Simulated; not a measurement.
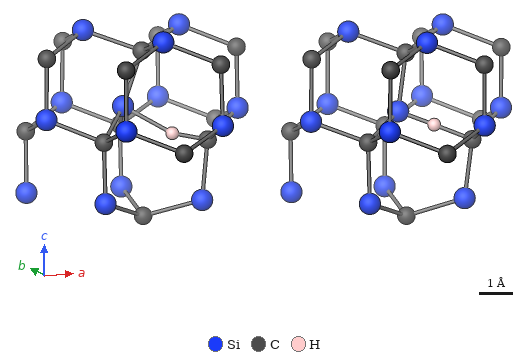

Two geometries of a defect cell of composition Si₄₈C₄₈H, drawn at one scale. One is the start of a relaxation, the other its converged end. The picture is a ball-and-stick view of the atoms within 4.2 Å of the atom that moves most (axes of the cell of the calculation (origin shifted)), seen slightly off an axis.

Level of theory: DFT, PBEsol, PAW, plane waves. Settings: plane-wave cutoff 420 eV; k-point mesh 1 × 1 × 1; collinear spin; atoms relaxed in a fixed cell; force threshold 0.03 eV/Å; at most 80 steps.

**Which of the two is the end point?**

The left one is the relaxed one. Over 13 geometry steps the energy falls by 4.268 eV per cell of the calculation. Largest force component: 11 eV/Å at the start, 0.0098 eV/Å at the end. The largest move is that of a Si atom, 0.37 Å along [−2 1 1]. By element the largest moves are Si 0.37 Å, H 0.32 Å, C 0.08 Å. The cell doesn't change. Among the contacts that change: H–Si 1.171 → 1.728 Å, C–Si 2.417 → 2.771 Å, C–H 1.247 → 1.091 Å, C–Si 1.768 → 1.863 Å. Bond angles that change, for instance: C–Si–H 102.2° → 82.1°, Si–H–C 178.0° → 158.3°, Si–C–H 99.2° → 114.1°. Cost: 17 s on 1 × NVIDIA GB300 with 8 threads of Arm Neoverse-V2, peak memory 2 GiB.
